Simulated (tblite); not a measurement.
# Run report: C2H3AlCl2, single-point calculation

- system: C2H3AlCl2 (AlCl2(vinyl)), SMILES C=[CH][Al]([Cl])[Cl]
- method: GFN2-xTB, R-SCC, GBSA solvent ch2cl2 (tblite 0.8.0)

The geometry comes from this level: GFN2-xTB.

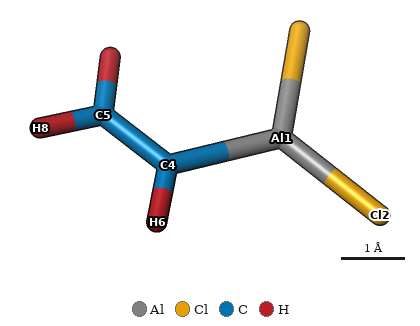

The structure as given in the input (stick view, seen at a tilt; atoms are numbered from 1 in the order of the input). Sticks mark near contacts. Bond lengths as drawn: Al–C 1.98 Å, Al–Cl 2.03 Å, C–C 1.33 Å and C–H 1.08 to 1.09 Å.

The input (script.py)
```python
import json
import numpy as np
from tblite.interface import Calculator

symbols = ["Al", "Cl", "Cl", "C", "C", "H", "H", "H"]
numbers = np.array([13, 17, 17, 6, 6, 1, 1, 1])
positions = np.array([  # bohr
    [1.757956, 2.037862, -0.493691],
    [5.396226, 2.473935, -1.641605],
    [-0.371407, 5.147009, 0.257267],
    [0.269116, -1.369522, -0.112042],
    [-2.119177, -1.667286, 0.621021],
    [1.372962, -3.058030, -0.513420],
    [-3.307984, -0.062304, 1.044641],
    [-2.997673, -3.501644, 0.837848],
])

xtb = Calculator("GFN2-xTB", numbers, positions, charge=0, uhf=0)
xtb.set("guess", 2)  # eeqbc
xtb.add("gbsa-solvation", "ch2cl2")
res = xtb.singlepoint()

print(f"Energy: {res.get('energy') * 627.5095:.8f} kcal/mol")
eps = np.atleast_2d(res.get("orbital-energies")) * 27.211386
occ = np.atleast_2d(res.get("orbital-occupations"))
filled = occ.sum(axis=0) if eps.shape[0] == 1 else occ[0]
homo = np.nonzero(filled > 0.5)[0].max()
print("  MO   occupation   energy/eV")
for i in range(max(0, homo - 4), min(eps.shape[1], homo + 5)):
    print(f"{i + 1:4d} {filled[i]:10.4f} {eps[0, i]:12.4f}")
mu = res.get("dipole") * 2.541746
print(f"dipole: {np.linalg.norm(mu):.4f} D, components " + " ".join(f"{c:.4f}" for c in mu))
q = res.get("charges")
print("Charges:", " ".join(f"{s}{i + 1}={c:+.4f}" for i, (s, c) in enumerate(zip(symbols, q))))
out = {k: np.asarray(res.get(k)).tolist() for k in ("energy", "gradient", "charges", "dipole", "orbital-energies", "orbital-occupations")}
out.update(symbols=symbols, positions=(positions * 0.529177210903).tolist())
json.dump(out, open("results.json", "w"))
```

Hardware: 1 thread of Intel Xeon (Sapphire Rapids), 64 GiB of memory available, shared host.

Launched with:
```bash
python script.py
```

Log
```
------------------------------------------------------------
  cycle        total energy    energy error   density error
------------------------------------------------------------
      1     -16.04592552390  -1.6173799E+01   5.4941019E-01
      2     -16.06940258426  -2.3477060E-02   2.7368986E-01
      3     -16.06512975421   4.2728300E-03   9.5137596E-02
      4     -16.07922254888  -1.4092795E-02   2.3022786E-02
      5     -16.07914984121   7.2707667E-05   2.0440411E-02
      6     -16.07981788901  -6.6804780E-04   1.2811902E-02
      7     -16.07993572670  -1.1783769E-04   5.4218915E-03
      8     -16.07993835455  -2.6278469E-06   1.7167199E-03
      9     -16.07995936812  -2.1013575E-05   9.9701383E-04
     10     -16.07996069243  -1.3243100E-06   5.5034058E-04
     11     -16.07996097676  -2.8433018E-07   3.6588476E-04
     12     -16.07996104867  -7.1906914E-08   1.3593754E-04
     13     -16.07996108519  -3.6520515E-08   7.9197200E-05
     14     -16.07996111230  -2.7114041E-08   2.1334846E-05
     15     -16.07996111326  -9.6019193E-10   1.2655865E-05
------------------------------------------------------------

 total:                                   0.006 sec
Energy: -10090.32835820 kcal/mol
  MO   occupation   energy/eV
  10     2.0000     -12.2494
  11     2.0000     -12.2493
  12     2.0000     -11.9551
  13     2.0000     -11.5738
  14     2.0000     -10.8041
  15     0.0000      -6.6858
  16     0.0000      -6.6138
  17     0.0000      -4.0893
  18     0.0000      -2.0010
dipole: 2.1043 D, components -1.0355 -1.8110 0.2757
Charges: Al1=+0.3394 Cl2=-0.1754 Cl3=-0.1791 C4=-0.1152 C5=-0.0599 H6=+0.0720 H7=+0.0616 H8=+0.0567
```

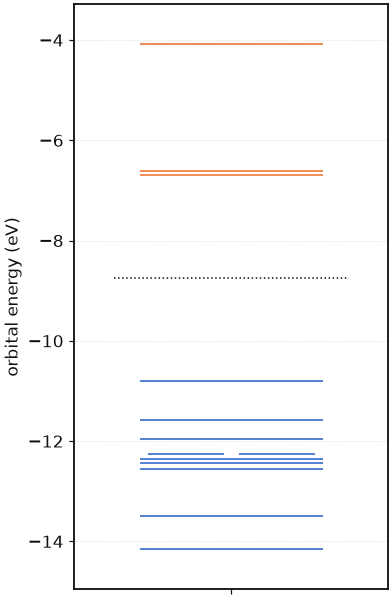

Orbital energies near the frontier; the dotted line parts filled from empty levels, and levels within 0.02 eV of each other stand side by side. Highest filled −10.80 eV, lowest empty −6.69 eV, 4.11 eV apart.

Summary

| quantity | value |
| --- | --- |
| outcome | converged |
| total energy | −16.079961 hartree |
| basis functions | 38 |
| largest force | 0.213 eV/Å |
| HOMO | −10.80 eV |
| LUMO | −6.69 eV |
| dipole moment | 2.10 D |
| peak memory | 0.069 GiB |

Remarks

Settings chosen away from the usual ones: guess.

The tblite run behind this (8 atoms in its input) needed 0.12 s of wall time on one thread of Intel Xeon Platinum 8488C (Sapphire Rapids). The machine was shared with other jobs.
